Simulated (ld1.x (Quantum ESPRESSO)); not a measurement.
# Europium: generating and testing a PAW potential

Do these settings give a usable potential? It is generated, then checked for transferability, scattering, ghosts and hardness.

The numbers are computed with ld1.x (Quantum ESPRESSO) 7.5 (PBE, scalar-relativistic, spin-unpolarised reference atom).

### Step 1. The design

Typed settings, in words:

```json
{"element": "europium (Eu, Z = 63)", "type": "PAW", "frozen core": "[Kr] 4d10", "valence charge": "17", "reference configuration": "4f7 5s2 5p6 5d0 6s0 6p0 (charge +2)", "partial waves": "5s (bound): rcut 2.05, rcutus 2.70 bohr; 6s (bound, empty): rcut 2.05, rcutus 2.70 bohr; 5p (bound): rcut 2.05, rcutus 2.60 bohr; 6p (bound, empty): rcut 2.05, rcutus 2.60 bohr; 5d (bound, empty): rcut 2.65, rcutus 3.10 bohr; 5d channel at 0.95 Ry: rcut 2.65, rcutus 3.10 bohr; 4f (bound): rcut 1.05, rcutus 1.40 bohr; 4f channel at -0.65 Ry: rcut 1.05, rcutus 1.40 bohr", "local potential": "all-electron potential smoothed inside 2.60 bohr (lloc = -1)", "core correction": "Bessel-smoothed model core, default radius (core density twice the valence density)", "augmentation charge": "BESSEL, radius 0.85 bohr"}
```

### Step 2. Generation

Eu.in reads:

```
 &input
   title='Eu', zed=63., rel=1, dft='PBE', iswitch=3,
   config='[Xe] 4f7 5d0 6s0 6p0',
   nld=4, rlderiv=3.35, eminld=-6.0, emaxld=5.0, deld=0.02
 /
 &inputp
   pseudotype=3, lpaw=.true., tm=.true., lloc=-1, rcloc=2.60,
   nlcc=.true., new_core_ps=.true.,
   which_augfun='BESSEL', rmatch_augfun=0.85,
   file_pseudopw='Eu.UPF', file_wfcaegen='ae.wfc', file_wfcncgen='nc.wfc', file_beta='beta', file_chi='chi', file_wfcusgen='us.wfc'
 /
8
5S  1  0   2.00   0.00  2.05  2.70  0.0
6S  2  0   0.00   0.00  2.05  2.70  0.0
5P  2  1   6.00   0.00  2.05  2.60  0.0
6P  3  1   0.00   0.00  2.05  2.60  0.0
5D  3  2   0.00   0.00  2.65  3.10  0.0
5D  3  2   0.00   0.95  2.65  3.10  0.0
4F  4  3   7.00   0.00  1.05  1.40  0.0
4F  4  3   0.00  -0.65  1.05  1.40  0.0
 &test
   configts(1)='4f7 5s2 5p6 5d0 6s0 6p0'
 /
```

Run with:

```console
$ ld1.x < Eu.in > Eu.out
```

What the program wrote to Eu.out (without the banner and most projector matrices):

```text
     Program LD1 v.7.5
     --------------------------- All-electron run ----------------------------

     Eu
     scalar relativistic calculation

     atomic number is 63.00
     dft =PBE   lsd =0 sic =0 latt =0  beta=0.20 tr2=1.0E-14
     Exchange-correlation= PBE
                           (   1   4   3   4   0   0   0)
     mesh =1261 r(mesh) = 100.16965 a.u. xmin = -7.00 dx = 0.01250
     1 Ry =  13.60569312 eV, c = 137.03599908

     n l     nl                  e(Ry)          e(Ha)          e(eV)
     1 0     1S 1( 2.00)     -3556.2312     -1778.1156    -48384.9900
     2 0     2S 1( 2.00)      -584.8002      -292.4001     -7956.6123
     2 1     2P 1( 6.00)      -521.1085      -260.5543     -7090.0429
     3 0     3S 1( 2.00)      -129.4521       -64.7260     -1761.2855
     3 1     3P 1( 6.00)      -109.6341       -54.8171     -1491.6479
     4 0     4S 1( 2.00)       -26.4882       -13.2441      -360.3907
     4 1     4P 1( 6.00)       -19.9714        -9.9857      -271.7244
     3 2     3D 1(10.00)       -83.1548       -41.5774     -1131.3786
     5 0     5S 1( 2.00)        -4.2801        -2.1401       -58.2337
     5 1     5P 1( 6.00)        -2.7391        -1.3695       -37.2667
     4 2     4D 1(10.00)       -10.8960        -5.4480      -148.2482
     4 3     4F 1( 7.00)        -1.1869        -0.5935       -16.1487
     5 2     5D 1( 0.00)        -1.0012        -0.5006       -13.6214
     6 0     6S 1( 0.00)        -1.0265        -0.5132       -13.9657
     6 1     6P 1( 0.00)        -0.7271        -0.3636        -9.8930

     final scf error:  2.2E-15 reached in  30 iterations

     Etot =  -21686.866256 Ry,  -10843.433128 Ha, -295064.847080 eV

     Ekin =   23235.832251 Ry,   11617.916125 Ha,  316139.603060 eV
     Encl =  -52802.471016 Ry,  -26401.235508 Ha, -718414.216775 eV
     Eh   =    8363.211881 Ry,    4181.605940 Ha,  113787.294371 eV
     Exc  =    -483.439372 Ry,    -241.719686 Ha,   -6577.527737 eV

     normalization and overlap integrals

     s(1S/1S) =  1.000000  <r> =   0.0223  <r2> =    0.0007  r(max) =   0.0142
     s(2S/2S) =  1.000000  <r> =   0.0951  <r2> =    0.0107  r(max) =   0.0806
     s(2P/2P) =  1.000000  <r> =   0.0839  <r2> =    0.0086  r(max) =   0.0652
     s(3S/3S) =  1.000000  <r> =   0.2495  <r2> =    0.0711  r(max) =   0.2275
     s(3P/3P) =  1.000000  <r> =   0.2480  <r2> =    0.0713  r(max) =   0.2247
     s(4S/4S) =  1.000000  <r> =   0.5661  <r2> =    0.3616  r(max) =   0.5256
     s(4P/4P) =  1.000000  <r> =   0.5995  <r2> =    0.4087  r(max) =   0.5526
     s(3D/3D) =  1.000000  <r> =   0.2259  <r2> =    0.0600  r(max) =   0.1839
     s(5S/5S) =  1.000000  <r> =   1.3790  <r2> =    2.1392  r(max) =   1.2298
     s(5P/5P) =  1.000000  <r> =   1.6167  <r2> =    2.9656  r(max) =   1.4111
     s(4D/4D) =  1.000000  <r> =   0.6543  <r2> =    0.4970  r(max) =   0.5737
     s(4F/4F) =  1.000000  <r> =   0.9559  <r2> =    1.2388  r(max) =   0.5956
     s(5D/5D) =  1.000000  <r> =   2.5231  <r2> =    7.4329  r(max) =   2.0024
     s(6S/6S) =  1.000000  <r> =   3.5125  <r2> =   13.7671  r(max) =   3.1799
     s(6P/6P) =  1.000000  <r> =   4.2821  <r2> =   20.5142  r(max) =   3.8840

     ------------------------ End of All-electron run ------------------------

     --------------------- Generating PAW atomic setup --------------------

      Generating local potential from pseudized AE potential:
      Matching radius rcloc =   2.6000

      Local pseudo, rcloc= 2.604 Estimated cut-off energy=     3.42 Ry

      Computing core charge for nlcc:

       r > 0.87 : true rho core
      Core charge pseudized with two Bessel functions
      Integrated core pseudo-charge :  25.63
      Wfc-us  5S rcutus= 2.669  Estimated cut-off energy=     8.12 Ry
      Wfc-us  6S rcutus= 2.669  Estimated cut-off energy=    16.68 Ry
      Wfc-us  5P rcutus= 2.604  Estimated cut-off energy=    12.66 Ry
      Wfc-us  6P rcutus= 2.604  Estimated cut-off energy=    23.71 Ry
      Wfc-us  5D rcutus= 3.101  Estimated cut-off energy=    12.09 Ry
      Wfc-us  5D rcutus= 3.101  Estimated cut-off energy=    10.50 Ry
      Wfc-us  4F rcutus= 1.394  Estimated cut-off energy=    81.51 Ry
      Wfc-us  4F rcutus= 1.394  Estimated cut-off energy=    88.45 Ry

     Required augmentation: BESSEL   radius:    0.850000
     Suggested rho cutoff for augmentation: 211.05 Ry

     Estimated PAW energy = -640.723179 Ryd

     The PAW screened D coefficients
     0.11175     2.49260     0.00000     0.00000     0.00000     0.00000
     0.00000     0.00000
     2.49260     2.18435     0.00000     0.00000     0.00000     0.00000
     0.00000     0.00000
     0.00000     0.00000    -0.71252     0.49107     0.00000     0.00000
     0.00000     0.00000
     0.00000     0.00000     0.49107     0.16854     0.00000     0.00000
     0.00000     0.00000
     0.00000     0.00000     0.00000     0.00000    -0.25350    -0.16440
     0.00000     0.00000
     0.00000     0.00000     0.00000     0.00000    -0.16440     0.14696
     0.00000     0.00000
     0.00000     0.00000     0.00000     0.00000     0.00000     0.00000
    -4.60426    -2.39222
     0.00000     0.00000     0.00000     0.00000     0.00000     0.00000
    -2.39222    -1.25402

     The PAW descreened D coefficients (US)
     1.30350    -3.71038     0.00000     0.00000     0.00000     0.00000
     0.00000     0.00000
    -3.71038    -5.01206     0.00000     0.00000     0.00000     0.00000
     0.00000     0.00000
     0.00000     0.00000     1.66036    -2.92270     0.00000     0.00000
     0.00000     0.00000
     0.00000     0.00000    -2.92270    -4.00318     0.00000     0.00000
     0.00000     0.00000
     0.00000     0.00000     0.00000     0.00000     2.32780     3.28436
     0.00000     0.00000
     0.00000     0.00000     0.00000     0.00000     3.28436     2.74073
     0.00000     0.00000
     0.00000     0.00000     0.00000     0.00000     0.00000     0.00000
     1.91992     1.39687
     0.00000     0.00000     0.00000     0.00000     0.00000     0.00000
     1.39687     0.94911

     ------------------- End of pseudopotential generation -------------------

     [... the all-electron block is printed once more ...]


     Computing logarithmic derivative in   3.36401
     Computing logarithmic derivative in   3.36401
     Computing the partial wave expansion
     R is outside the sphere for l=    0 j= 0.00
     R is outside the sphere for l=    0 j= 0.00
     R is outside the sphere for l=    1 j= 0.00
     R is outside the sphere for l=    1 j= 0.00
     R is outside the sphere for l=    2 j= 0.00
     R is outside the sphere for l=    2 j= 0.00
     R is outside the sphere for l=    3 j= 0.00
     R is outside the sphere for l=    3 j= 0.00

     ---------------------- Testing the pseudopotential ----------------------

     Eu
     scalar relativistic calculation

     atomic number is 63.00   valence charge is 17.00
     dft = SLA  PW   PBX  PBC   lsd =0 sic =0 latt =0  beta=0.20 tr2=1.0E-14
     mesh =1261 r(mesh) = 100.16965 xmin = -7.00 dx = 0.01250

     n l     nl             e AE (Ry)        e PS (Ry)    De AE-PS (Ry)
     4 3     4F   1( 7.00)       -1.18690       -1.18690        0.00000
     1 0     5S   1( 2.00)       -4.28010       -4.28010        0.00000
     2 1     5P   1( 6.00)       -2.73905       -2.73905        0.00000
     3 2     5D   1( 0.00)       -1.00115       -1.00115        0.00000
     2 0     6S   1( 0.00)       -1.02646       -1.02646        0.00000
     3 1     6P   1( 0.00)       -0.72712       -0.72712        0.00001

     eps = 4.1E-15  iter = 13

     Etot =  -21686.866256 Ry,  -10843.433128 Ha, -295064.847080 eV
     Etotps =  -640.723179 Ry,    -320.361590 Ha,   -8717.482955 eV

     Ekin =     368.614258 Ry,     184.307129 Ha,    5015.252472 eV
     Encl =    -687.396711 Ry,    -343.698356 Ha,   -9352.508708 eV
     Ehrt =     161.498646 Ry,      80.749323 Ha,    2197.301011 eV
     Ecxc =    -483.439371 Ry,    -241.719686 Ha,   -6577.527729 eV
     (Ecc =     -90.881197 Ry,     -45.440599 Ha,   -1236.501680 eV)

     ---------------------- End of pseudopotential test ----------------------
```

Run time: 1.4 s. Hardware: 1 thread of Neoverse-V2, shared host. (Generation and the later configuration tests together.)

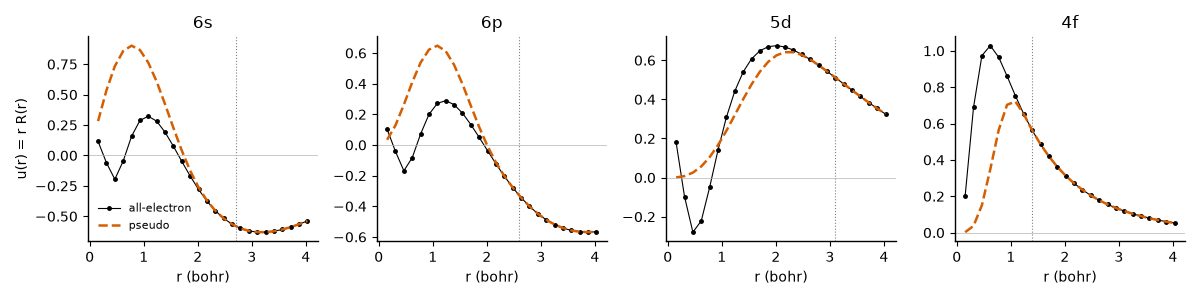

Bound waves of the atom and their pseudo partners (6s, 6p, 5d, 4f), with the matching radii dotted. The curves join 26 sampled radii, too few to resolve the innermost nodes.

### Step 3. Configuration tests

Eu.test.in reads:

```
 &input
   title='Eu', zed=63., rel=1, dft='PBE', iswitch=2,
   config='[Xe] 4f7 5d0 6s0 6p0'
 /
 &test
   file_pseudo='Eu.UPF', nconf=8,
   configts(1)='4f7 5s2 5p6 5d0 6s0 6p0',
   configts(2)='4f7 5s2 5p6 5d0 6s2 6p0',
   configts(3)='4f7 5s2 5p6 5d0 6s1 6p0',
   configts(4)='4f6 5s2 5p6 5d0 6s0 6p0',
   configts(5)='4f7 5s2 5p6 5d0 6s0 6p2',
   configts(6)='4f7 5s1 5p6 5d0 6s2 6p0',
   configts(7)='4f5 5s2 5p6 5d0 6s0 6p0',
   configts(8)='4f7 5s2 5p6 5d0.5 6s1.5 6p0'
 /
```

Run with:

```console
$ ld1.x < Eu.test.in > Eu.test.out
```

Eu.test.out, the pseudopotential blocks:

```text
     ---------------------- Testing the pseudopotential ----------------------

     Eu
     scalar relativistic calculation

     atomic number is 63.00   valence charge is 17.00
     dft =SLA  PW   PBX  PBC   lsd =0 sic =0 latt =0  beta=0.20 tr2=1.0E-14
     mesh =1261 r(mesh) = 100.16965 xmin = -7.00 dx = 0.01250

     n l     nl             e AE (Ry)        e PS (Ry)    De AE-PS (Ry)
     4 3     4F   1( 7.00)       -1.18690       -1.18690        0.00000
     1 0     5S   1( 2.00)       -4.28010       -4.28010        0.00000
     2 1     5P   1( 6.00)       -2.73905       -2.73905        0.00000
     3 2     5D   1( 0.00)       -1.00115       -1.00115        0.00000
     2 0     6S   1( 0.00)       -1.02646       -1.02646        0.00000
     3 1     6P   1( 0.00)       -0.72712       -0.72712        0.00001

     eps = 9.0E-15  iter = 12

     Etot =  -21686.866256 Ry,  -10843.433128 Ha, -295064.847080 eV
     Etotps =  -640.723179 Ry,    -320.361590 Ha,   -8717.482954 eV

     Ekin =     368.614258 Ry,     184.307129 Ha,    5015.252482 eV
     Encl =    -687.396712 Ry,    -343.698356 Ha,   -9352.508722 eV
     Ehrt =     161.498646 Ry,      80.749323 Ha,    2197.301017 eV
     Ecxc =    -483.439371 Ry,    -241.719686 Ha,   -6577.527731 eV
     (Ecc =     -90.881197 Ry,     -45.440599 Ha,   -1236.501680 eV)

     ---------------------- End of pseudopotential test ----------------------
```

7 tests gave no usable energy difference (4f7 5s2 5p6 5d0 6s2 6p0; 4f7 5s2 5p6 5d0 6s1 6p0; 4f6 5s2 5p6 5d0 6s0 6p0; 4f7 5s2 5p6 5d0 6s0 6p2; others); the test run stopped with "negative rho".

### Step 4. Scattering by logarithmic derivatives

Taken from the files of the generation run. The phase is arctan(r·u′/u) with u = r·R, unwrapped, with energies in Ry. A pole is an energy at which the radial function vanishes at the test radius. The pseudo phase is shifted by a multiple of π to meet the all-electron one at the reference energy. Levels narrower than the energy grid can be missing from the poles. Left out: p, where the overlap operator is not positive , so their phases aren't trusted. The last column is the largest difference on the grid between −1 and +1 Ry.

```tsv
channel	radius (bohr)	reference (Ry)	poles AE	poles PS	window around the reference with phases within 0.05 rad (Ry)	largest difference near zero (rad)
s	3.36	-1.03	-4.26, 0.50	-4.26, 0.52	below 2.4	0.003
d	3.36	-1.00	-0.59, 3.42	-0.60, 2.56	below 2.0	0.004
f	3.36	-1.19	-1.17, 1.70	-1.17, 1.72	below 3.1	0.003
```

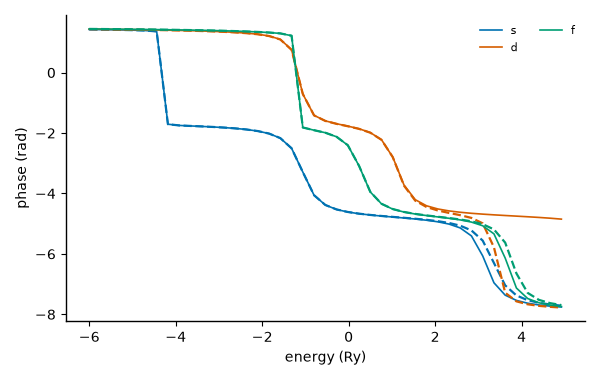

Phases by channel: all-electron solid, pseudo dashed.

### Step 5. Cutoff and ghost test in a Bessel basis

This step uses the generator's waves and projectors in a separate script. Basis: spherical Bessel functions vanishing at 20 bohr, q² up to the cutoff; potential fixed at the reference.

No cutoffs are read. The overlap operator is not positive in p (lowest eigenvalue -0.449), so the test is not defined there. The ghost test is not conclusive.

### Step 6. Outcome

| quantity | value |
| --- | --- |
| cutoffs | not determined |
| bound ghosts | not determined |
| configuration tests | no usable energy difference |
| largest phase difference near zero energy, channels read | 0.004 rad |
| lowest eigenvalue of the overlap (Bessel basis) | -0.449 (p) |

What this shows: The overlap operator is not positive definite in p, so a plane-wave run would break down once the basis is large enough. The test run broke off, so later configurations gave nothing; no test gave an energy difference. No cutoffs are read. Ghosts could not be judged. Near zero energy the phases of the channels with partial waves that could be evaluated agree within 0.004 rad. These are tests on the free atom; a crystal test is still owed.
